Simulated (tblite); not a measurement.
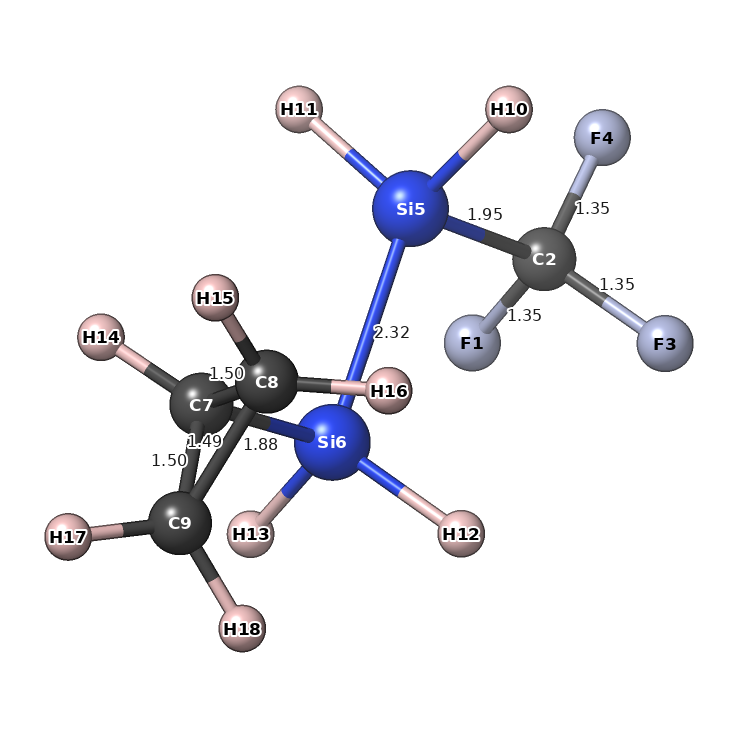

The numbers beside the sticks are distances in Å. Sticks don't show bond order. The geometry was computed by an optimisation with GFN2-xTB. A GFN2-xTB frequency run at this geometry shows a minimum.

Which of the marked bonds are single, double, triple or aromatic?

Answer. F1–C2 single; C2–F3 single; C2–F4 single; C2–Si5 single; Si5–Si6 single; Si6–C7 single; C7–C8 single; C7–C9 single; C8–C9 single.

Write the SMILES.

Answer. FC(F)(F)[SiH2][SiH2]C1CC1

Time and hardware: the GFN2-xTB harmonic vibrations run behind this (18 atoms in its input) took 0.66 s of wall time on one thread of Arm Neoverse V2, with a peak memory of 0.18 GiB. The host was shared, so the time is rough.
